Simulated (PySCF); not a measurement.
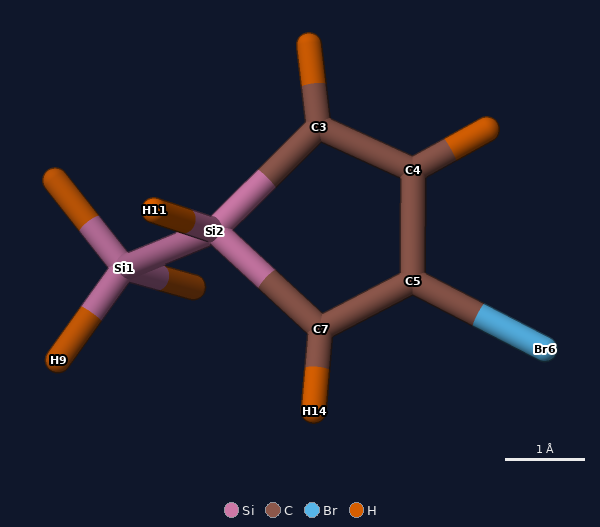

Figure 1. The input geometry (stick view, seen at a tilt; atoms are numbered from 1 in the order of the input). Bond lengths as drawn: Br–C 1.91 Å, C–C 1.33 to 1.45 Å, C–H 1.08 Å, C–Si 1.89 Å, H–Si 1.46 to 1.47 Å and Si–Si 2.32 Å.

# NMR shielding calculation, with input and output: C$_{4}$H$_{7}$BrSi$_{2}$

- system: C$_{4}$H$_{7}$BrSi$_{2}$, SMILES [SiH3][Si@@H]1C=CC(Br)=C1
- method: GIAO KT3/pcSseg-1 NMR shielding, non-relativistic, IEF-PCM chloroform (PySCF 2.14.0)

The geometry comes from this level: GFN2-xTB. Figures and captions count atoms from 1; the log counts them from 0 in places.

## Input file
```
{"job": {"xc": "KT3", "basis": "pcSseg-1", "solvent": "chloroform", "kind": "nmr", "pop": true}, "charge": 0, "multiplicity": 1}
Si    -2.441827    -0.230594    -0.410329
Si    -0.475757    -0.282737     0.811577
C      0.544744     1.301763     0.689759
C      1.674897     1.058227     0.017613
C      1.863164    -0.322247    -0.386715
Br     3.453662    -0.762544    -1.354301
C      0.918734    -1.207581    -0.063839
H     -3.403768     0.676734     0.218751
H     -3.061149    -1.556496    -0.455754
H     -2.246085     0.216606    -1.790743
H     -0.536534    -0.724627     2.212058
H      0.297054     2.289068     1.042047
H      2.428542     1.792658    -0.225790
H      0.983646    -2.248702    -0.326500
```

The first line tells a small driver script what to run in PySCF; the rest is the geometry in Å.

Hardware: 1 CPU thread, shared host.

Launched with:
```bash
OMP_NUM_THREADS=1 python <driver script> task.json out
```

## Log
```
coarse grid: 58184 points
cycle   1  E = -3325.7203461549  dE = -5.069e-01  |g| = 6.761e-01  |ddm| = 3.781e+00
cycle   2  E = -3325.5916891917  dE =  1.287e-01  |g| = 8.311e-01  |ddm| = 1.383e+00
cycle   3  E = -3325.7750266325  dE = -1.833e-01  |g| = 2.599e-01  |ddm| = 1.185e+00
cycle   4  E = -3325.7892114017  dE = -1.418e-02  |g| = 1.370e-01  |ddm| = 3.820e-01
cycle   5  E = -3325.7946034344  dE = -5.392e-03  |g| = 3.074e-02  |ddm| = 1.695e-01
cycle   6  E = -3325.7948414769  dE = -2.380e-04  |g| = 1.238e-02  |ddm| = 4.153e-02
cycle   7  E = -3325.7948724351  dE = -3.096e-05  |g| = 3.507e-03  |ddm| = 1.280e-02
cycle   8  E = -3325.7948750634  dE = -2.628e-06  |g| = 1.778e-03  |ddm| = 4.680e-03
final grid: 119368 points
cycle   9  E = -3325.7948552052  dE =  4.681e-06  |g| = 4.432e-03  |ddm| = 6.229e-03
cycle  10  E = -3325.7948224382  dE =  3.277e-05  |g| = 1.152e-02  |ddm| = 1.415e-02
cycle  11  E = -3325.7948607675  dE = -3.833e-05  |g| = 2.907e-04  |ddm| = 1.039e-02
cycle  12  E = -3325.7948607837  dE = -1.621e-08  |g| = 1.073e-04  |ddm| = 3.463e-04
cycle  13  E = -3325.7948607869  dE = -3.206e-09  |g| = 1.347e-05  |ddm| = 1.110e-04
cycle  14  E = -3325.7948607870  dE = -5.639e-11  |g| = 1.925e-06  |ddm| = 2.108e-05
```

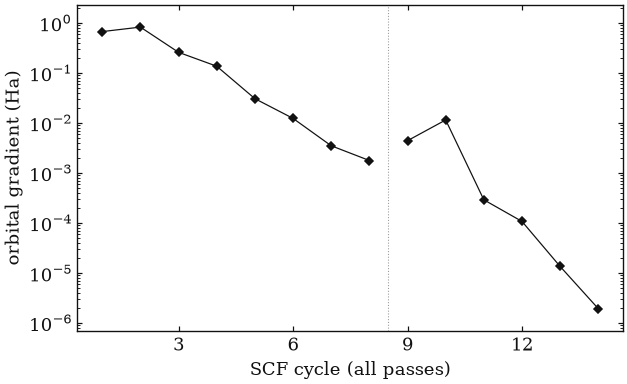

Figure 2. Convergence of the self-consistent field: orbital gradient against the SCF cycle. The dotted line marks the change from a coarse to the final integration grid. The first 8 cycles use a coarse grid, the final grid takes over at cycle 9, and the field converges after 14 cycles in all.

```
converged SCF energy = -3325.7948607870

GIAO shielding tensors (ppm)
atom      isotropic    diamagn.    paramagn.     s11        s22        s33       span
  0 Si     474.454     881.318    -406.863    460.823    473.987    488.553     27.730
  1 Si     409.222     883.477    -474.255    364.550    414.609    448.507     83.957
  2 C       57.853     260.638    -202.786    -36.559     42.515    167.602    204.160
  3 C       38.807     251.028    -212.221    -57.903     57.099    117.226    175.130
  4 C       42.041     257.092    -215.051    -45.267     81.515     89.874    135.141
  5 Br    1911.803    3126.551   -1214.749   1315.000   1590.591   2829.817   1514.816
  6 C       60.701     257.510    -196.809    -26.607     58.718    149.992    176.600
  7 H       28.254      28.523      -0.270     24.812     25.938     34.010      9.198
  8 H       28.241      28.536      -0.295     24.841     26.042     33.840      9.000
  9 H       28.535      29.237      -0.702     24.940     27.270     33.394      8.453
 10 H       27.034      28.462      -1.428     23.756     24.467     32.879      9.123
 11 H       25.289      31.381      -6.092     24.401     24.914     26.552      2.152
 12 H       24.730      31.240      -6.510     21.903     23.500     28.788      6.885
 13 H       25.465      31.695      -6.230     23.424     24.028     28.943      5.519
```

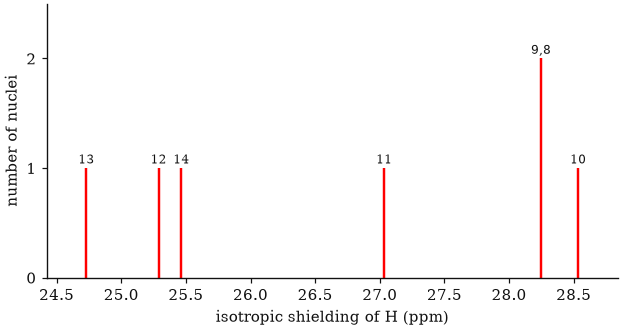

Figure 3. Isotropic shieldings of the hydrogen nuclei in this fixed geometry, labelled by atom number; shielding grows to the right, so chemical shift grows to the left. The least shielded is H13 (24.7 ppm), the most shielded H10 (28.5 ppm).

## Summary

```tsv
quantity	value
outcome	converged
total energy	−3325.794861 hartree
HOMO	−5.80 eV
LUMO	−2.51 eV
dipole moment	2.24 D
isotropic shielding, Si	409.2 to 474.5 ppm
isotropic shielding, C	38.8 to 60.7 ppm
isotropic shielding, Br	1911.8 ppm
isotropic shielding, H	24.7 to 28.5 ppm
wall time	21 s
peak memory	0.87 GiB
```

## Remarks

Spin–orbit coupling is left out, which matters for the heavy atoms.

Hardware: one thread of Arm Neoverse V2. The machine was shared with other jobs.
